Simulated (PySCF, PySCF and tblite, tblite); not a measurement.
# 2‐bromophenol (C6H5BrO): conformers and averaged spectra, part 2 of 2

PySCF and tblite. Atoms count from 0. The steps go on from the part before.

### Step 8. Single-point energy, conformer 2: PBE0/def2-TZVP in chloroform

What the job is given:

```
{"job": {"xc": "PBE0", "basis": "def2-TZVP", "solvent": "chloroform", "kind": "sp"}, "charge": 0, "multiplicity": 1}
O      2.374646    -0.647378    -0.142239
C      1.074032    -0.316175    -0.086483
C      0.110818    -1.129558     0.520326
C     -1.227513    -0.748290     0.556885
C     -1.628517     0.457236    -0.014025
C     -0.679762     1.277591    -0.621946
C      0.658661     0.897048    -0.659250
Br     1.934792     2.008603    -1.481249
H      2.504880    -1.496580     0.293449
H      0.425940    -2.076759     0.969565
H     -1.958963    -1.402021     1.037115
H     -2.676059     0.763556     0.010756
H     -0.971135     2.226582    -1.075831
```

Output:

```text
coarse grid: 55952 points
cycle   1  E = -2880.4197329315  dE =  3.778e-01  |g| = 6.558e-01  |ddm| = 3.465e+00
cycle   2  E = -2880.3630382340  dE =  5.669e-02  |g| = 8.457e-01  |ddm| = 1.639e+00
cycle   3  E = -2880.4905830041  dE = -1.275e-01  |g| = 1.261e-01  |ddm| = 1.105e+00
cycle   4  E = -2880.4933666872  dE = -2.784e-03  |g| = 4.470e-02  |ddm| = 1.168e-01
cycle   5  E = -2880.4938280656  dE = -4.614e-04  |g| = 1.216e-02  |ddm| = 4.574e-02
cycle   6  E = -2880.4938578287  dE = -2.976e-05  |g| = 5.496e-03  |ddm| = 1.371e-02
cycle   7  E = -2880.4938654508  dE = -7.622e-06  |g| = 6.179e-04  |ddm| = 5.340e-03
final grid: 118392 points
cycle   8  E = -2880.4939101711  dE =  1.745e-08  |g| = 8.831e-04  |ddm| = 8.223e-03
cycle   9  E = -2880.4939099187  dE =  2.523e-07  |g| = 1.375e-03  |ddm| = 2.272e-03
cycle  10  E = -2880.4939103475  dE = -4.288e-07  |g| = 1.193e-04  |ddm| = 1.304e-03
cycle  11  E = -2880.4939103502  dE = -2.727e-09  |g| = 1.803e-05  |ddm| = 1.258e-04
cycle  12  E = -2880.4939103503  dE = -6.321e-11  |g| = 9.764e-06  |ddm| = 3.078e-05
converged SCF energy = -2880.4939103503
```

Run time: 21 s. Hardware: 1 thread of Arm Neoverse V2, shared host; peak memory 1.4 GiB.

Key values: HOMO -6.63 eV, LUMO -0.58 eV; dipole 3.60 D.

### Step 9. Couplings, conformer 1: B3LYP/pcSseg-1+pcJ-1

What the job is given:

```
{"job": {"xc": "B3LYP", "basis": {"default": "pcSseg-1", "H": "pcJ-1"}, "nuclei": ["H", "F", "P", "Si", "B"], "kind": "j"}, "charge": 0, "multiplicity": 1}
O      2.291875     0.895739    -0.119191
C      1.032810     0.445123    -0.074319
C      0.019789     1.210806    -0.663840
C     -1.300499     0.778841    -0.638281
C     -1.643593    -0.426855    -0.024196
C     -0.650161    -1.202145     0.567159
C      0.671024    -0.765487     0.539040
Br     2.042799    -1.799259     1.336704
H      2.866614     0.250994     0.320661
H      0.305244     2.150854    -1.140360
H     -2.073326     1.393630    -1.105597
H     -2.681102    -0.766046    -0.003622
H     -0.891806    -2.148770     1.054059
```

Output:

```text
coarse grid: 55952 points
cycle   1  E = -2880.6652541447  dE =  1.944e-01  |g| = 9.857e-01  |ddm| = 3.771e+00
cycle   2  E = -2880.5456347111  dE =  1.196e-01  |g| = 1.111e+00  |ddm| = 1.821e+00
cycle   3  E = -2880.7438336950  dE = -1.982e-01  |g| = 3.118e-01  |ddm| = 1.464e+00
cycle   4  E = -2880.7614455072  dE = -1.761e-02  |g| = 1.085e-01  |ddm| = 3.627e-01
cycle   5  E = -2880.7640749631  dE = -2.629e-03  |g| = 2.718e-02  |ddm| = 1.240e-01
cycle   6  E = -2880.7642395152  dE = -1.646e-04  |g| = 9.653e-03  |ddm| = 2.977e-02
cycle   7  E = -2880.7642629994  dE = -2.348e-05  |g| = 1.747e-03  |ddm| = 1.112e-02
cycle   8  E = -2880.7642638734  dE = -8.740e-07  |g| = 4.950e-04  |ddm| = 2.415e-03
final grid: 118392 points
cycle   9  E = -2880.7642203775  dE =  3.890e-08  |g| = 7.522e-04  |ddm| = 2.133e-03
cycle  10  E = -2880.7642200922  dE =  2.853e-07  |g| = 1.278e-03  |ddm| = 1.815e-03
cycle  11  E = -2880.7642205149  dE = -4.227e-07  |g| = 1.525e-04  |ddm| = 1.243e-03
cycle  12  E = -2880.7642205208  dE = -5.974e-09  |g| = 1.975e-05  |ddm| = 1.540e-04
cycle  13  E = -2880.7642205209  dE = -9.231e-11  |g| = 4.072e-06  |ddm| = 1.945e-05
converged SCF energy = -2880.7642205209

Indirect spin-spin couplings (Hz)
  i      j    bonds     total        FC       PSO       DSO        SD
  8 H    9 H    4     -0.156     0.004     2.231    -2.392         -
  8 H   10 H    5      0.355     0.549     1.403    -1.597         -
  8 H   12 H    5     -0.615    -0.068     0.884    -1.431         -
  9 H   10 H    3      9.200     9.366     0.135    -0.301         -
  9 H   11 H    4      1.110     1.374     1.473    -1.737         -
 10 H   11 H    3      8.185     8.360     0.205    -0.380         -
 10 H   12 H    4      1.143     1.341     1.478    -1.676         -
 11 H   12 H    3      9.268     9.277     0.136    -0.145         -
```

Wall time 24 s (1 thread of Arm Neoverse V2, shared host); peak memory 1.1 GiB.

This run: HOMO -6.49 eV, LUMO -0.78 eV; dipole 0.85 D.

### Step 10. Couplings, conformer 2: B3LYP/pcSseg-1+pcJ-1

What the job is given:

```
{"job": {"xc": "B3LYP", "basis": {"default": "pcSseg-1", "H": "pcJ-1"}, "nuclei": ["H", "F", "P", "Si", "B"], "kind": "j"}, "charge": 0, "multiplicity": 1}
O      2.374646    -0.647378    -0.142239
C      1.074032    -0.316175    -0.086483
C      0.110818    -1.129558     0.520326
C     -1.227513    -0.748290     0.556885
C     -1.628517     0.457236    -0.014025
C     -0.679762     1.277591    -0.621946
C      0.658661     0.897048    -0.659250
Br     1.934792     2.008603    -1.481249
H      2.504880    -1.496580     0.293449
H      0.425940    -2.076759     0.969565
H     -1.958963    -1.402021     1.037115
H     -2.676059     0.763556     0.010756
H     -0.971135     2.226582    -1.075831
```

Output:

```text
coarse grid: 55952 points
cycle   1  E = -2880.6633363629  dE =  1.880e-01  |g| = 9.717e-01  |ddm| = 3.819e+00
cycle   2  E = -2880.5759236836  dE =  8.741e-02  |g| = 1.033e+00  |ddm| = 1.730e+00
cycle   3  E = -2880.7425543225  dE = -1.666e-01  |g| = 2.899e-01  |ddm| = 1.300e+00
cycle   4  E = -2880.7570964833  dE = -1.454e-02  |g| = 8.783e-02  |ddm| = 2.910e-01
cycle   5  E = -2880.7586704891  dE = -1.574e-03  |g| = 2.753e-02  |ddm| = 1.079e-01
cycle   6  E = -2880.7588463330  dE = -1.758e-04  |g| = 9.372e-03  |ddm| = 3.261e-02
cycle   7  E = -2880.7588684057  dE = -2.207e-05  |g| = 1.599e-03  |ddm| = 1.126e-02
cycle   8  E = -2880.7588691342  dE = -7.284e-07  |g| = 5.383e-04  |ddm| = 2.395e-03
final grid: 118392 points
cycle   9  E = -2880.7588617932  dE =  4.803e-08  |g| = 7.982e-04  |ddm| = 2.093e-03
cycle  10  E = -2880.7588615300  dE =  2.632e-07  |g| = 1.281e-03  |ddm| = 1.751e-03
cycle  11  E = -2880.7588619473  dE = -4.173e-07  |g| = 1.455e-04  |ddm| = 1.144e-03
cycle  12  E = -2880.7588619527  dE = -5.424e-09  |g| = 2.054e-05  |ddm| = 1.498e-04
cycle  13  E = -2880.7588619528  dE = -9.368e-11  |g| = 4.394e-06  |ddm| = 2.136e-05
converged SCF energy = -2880.7588619528

Indirect spin-spin couplings (Hz)
  i      j    bonds     total        FC       PSO       DSO        SD
  8 H    9 H    4      0.244    -0.241    -2.160     2.645         -
  8 H   12 H    5      0.422     0.773     1.485    -1.836         -
  9 H   10 H    3      8.849     9.011     0.064    -0.226         -
  9 H   11 H    4      0.892     1.157     1.464    -1.729         -
 10 H   11 H    3      8.319     8.500     0.211    -0.393         -
 10 H   12 H    4      1.148     1.343     1.479    -1.674         -
 11 H   12 H    3      9.069     9.065     0.133    -0.129         -
```

It took 24 s on 1 thread of Arm Neoverse V2, shared host; peak memory 1.1 GiB.

This run: HOMO -6.40 eV, LUMO -0.75 eV; dipole 2.76 D.

### Step 11. Averages: properties at wB97X-D/pcSseg-1 in chloroform

What the job is given:

```
{"job": {"study": "conf", "smiles": "Oc1ccccc1Br", "search": {"seed": 5567, "n_embed": 90, "ff_keep": 14, "window": 3.0, "nmax": 8, "temps": [250, 273.15, 298.15, 323.15, 373.15], "t_ref": 298.15, "order": 0.002, "geom": true}, "level": {"nmr": {"xc": "wB97X-D", "basis": "pcSseg-1", "solvent": "chloroform"}, "sp": {"xc": "PBE0", "basis": "def2-TZVP", "solvent": "chloroform"}, "j": {"xc": "B3LYP", "basis": {"default": "pcSseg-1", "H": "pcJ-1"}, "nuclei": ["H", "F", "P", "Si", "B"], "top": 4}}, "kind": "conf"}, "charge": 0, "multiplicity": 1}
O      2.291875     0.895739    -0.119191
C      1.032810     0.445123    -0.074319
C      0.019789     1.210806    -0.663840
C     -1.300499     0.778841    -0.638281
C     -1.643593    -0.426855    -0.024196
C     -0.650161    -1.202145     0.567159
C      0.671024    -0.765487     0.539040
Br     2.042799    -1.799259     1.336704
H      2.866614     0.250994     0.320661
H      0.305244     2.150854    -1.140360
H     -2.073326     1.393630    -1.105597
H     -2.681102    -0.766046    -0.003622
H     -0.891806    -2.148770     1.054059
```

Output:

```text
conformer  sym    E(xTB)   E(DFT)   G(298.15 K)  weight  dipole/D
    1     Cs      0.000    0.000    0.000   0.9293    1.018
    2     Cs      1.924    1.555    1.527   0.0707    3.600

mean shielding (ppm) by class
class atoms           250 K   273.15 K   298.15 K   323.15 K   373.15 K
  0 O  0             212.57    212.585    212.602    212.619    212.654
  1 C  1             23.394     23.387     23.378     23.369     23.351
  2 C  2             63.416     63.433     63.452     63.472     63.513
  3 C  3             46.826     46.837      46.85     46.863      46.89
  4 C  4             57.995     57.993     57.991     57.988     57.984
  5 C  5               44.2     44.174     44.143     44.112      44.05
  6 C  6             61.859     61.841     61.821       61.8     61.758
  7 Br 7           2257.663   2256.603   2255.389   2254.137   2251.621
  8 H  8             25.554     25.565     25.577      25.59     25.615
  9 H  9             24.084     24.088     24.093     24.098     24.107
 10 H  10            23.795     23.797     23.798       23.8     23.803
 11 H  11            24.223     24.223     24.223     24.224     24.224
 12 H  12            23.631     23.631      23.63      23.63      23.63
```

The search (ETKDG and KDG, MMFF94s, GFN2-xTB) embedded 90 structures, kept 2 distinct ones after the force field and 2 after xTB; 2 were carried on (window 3.0 kcal/mol at the search's own energies). Energies: PBE0/def2-TZVP in chloroform with D3(BJ).

The conformers at 298 K:

```
no.  group  mirror pair  ΔE xTB  ΔE DFT    ΔG  weight (%)  μ (D)  H8–O0–C1–C2 (°)     A, B, C (GHz)
  1     Cs           no    0.00    0.00  0.00        92.9   1.02             -179  2.92, 0.99, 0.74
  2     Cs           no    1.92    1.55  1.53         7.1   3.60                0  2.90, 0.99, 0.74
```

Energies in kcal/mol. ΔG holds xTB vibrations and rotation, symmetry numbers and mirror pairs.

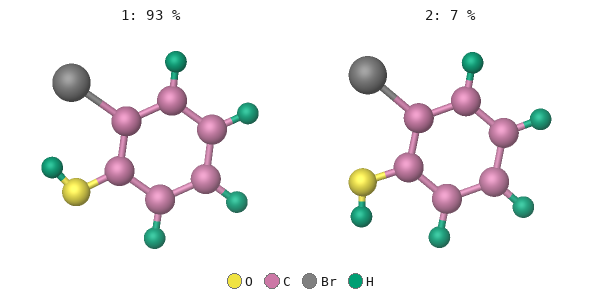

The conformers with their weights.

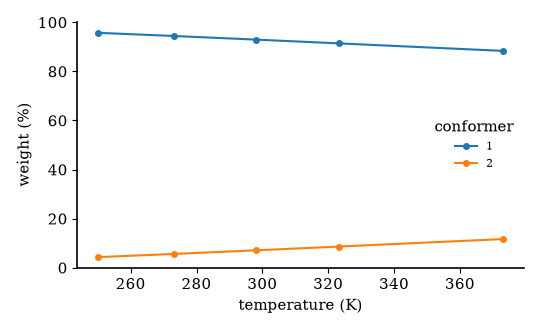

Weights against temperature.

Other ways of weighting, at the same temperature:

```csv
scheme,1,2,mean μ (D)
DFT free energy,93,7,1.20
"DFT energy, symmetry counted",93,7,1.19
DFT energy alone,93,7,1.19
"xTB energy, symmetry counted",96,4,1.11
xTB free energy,96,4,1.12
lowest conformer only,100,0,1.02
equal weights,50,50,2.31
conformers found from three starts alone,100,0,1.02
```

Shifts against references run at the same level ($^{17}$O H2O 339.6, $^{13}$C TMS 185.3, $^{1}$H TMS 31.36 ppm of shielding), by class of atoms, at 298 K:

| atoms | environment | no. 1 | no. 2 | average |
| --- | --- | --- | --- | --- |
| C1 | aromatic carbon bearing oxygen | 161.9 | 162.4 | 161.9 |
| C5 | aromatic CH | 141.0 | 143.0 | 141.1 |
| C3 | aromatic CH | 138.5 | 137.6 | 138.4 |
| C4 | aromatic CH | 127.3 | 127.4 | 127.3 |
| C6 | aromatic carbon bearing bromine | 123.4 | 124.7 | 123.5 |
| C2 | aromatic CH | 121.9 | 120.6 | 121.8 |
| H12 | hydrogen on an aromatic CH | 7.73 | 7.74 | 7.73 |
| H10 | hydrogen on an aromatic CH | 7.57 | 7.47 | 7.56 |
| H9 | hydrogen on an aromatic CH | 7.29 | 6.98 | 7.27 |
| H11 | hydrogen on an aromatic CH | 7.14 | 7.13 | 7.14 |
| H8 | hydrogen on a phenol-type oxygen | 5.84 | 5.02 | 5.78 |
| O0 | phenol-type oxygen | 127.1 | 126.0 | 127.0 |
| Br7 | bromine bonded to C | 2261 (σ) | 2179 (σ) | 2255 (σ) |

Couplings (Hz, B3LYP/pcSseg-1+pcJ-1; one pair named for each class, the eight largest averages at most for each number of bonds), from conformers that hold 100 % of the weight:

| pair | bonds | no. 1 | no. 2 | average |
| --- | --- | --- | --- | --- |
| H11–H12 | 3 | 9.3 | 9.1 | 9.2 |
| H9–H10 | 3 | 9.2 | 8.8 | 9.2 |
| H10–H11 | 3 | 8.2 | 8.3 | 8.2 |
| H10–H12 | 4 | 1.1 | 1.1 | 1.1 |
| H9–H11 | 4 | 1.1 | 0.9 | 1.1 |

Effective distances for nuclear Overhauser effects, ⟨r⁻⁶⟩^(−1/6) as a mean over all pairs of two classes, so longer than the nearest pair where a class holds remote atoms (Å): H9···H10 2.50; H10···H11 2.50; H11···H12 2.50; H8···H9 3.15.

### Step 12. What came out

What follows sums up all 2 parts.

| quantity | value |
| --- | --- |
| conformers | 2; the first in weight is no. 1 (Cs), 93 % at 298 K |
| root-mean-square dipole | 1.37 D |
| averaged $^{13}$C shifts (wB97X-D/pcSseg-1 in chloroform) | 161.9, 141.1, 138.4, 127.3, 123.5, 121.8 ppm |
| averaged $^{1}$H shifts (wB97X-D/pcSseg-1 in chloroform) | 7.73, 7.56, 7.27, 7.14, 5.78 ppm |

At 298 K conformer 1 holds 93 % of the ensemble (96 % at 250 K, 88 % at 373 K). Among conformers over 5 %, H8 differs by 0.82 ppm, while the average moves by 0.06 ppm from 250 to 373 K. Spin-orbit coupling is left out, which matters for shifts of atoms bonded to Br. Protons on O, N, S or Se exchange and bind to solvent, so their values hold for the lone molecule only. Spin-orbit coupling is left out, which matters at and beside the heavy atoms.
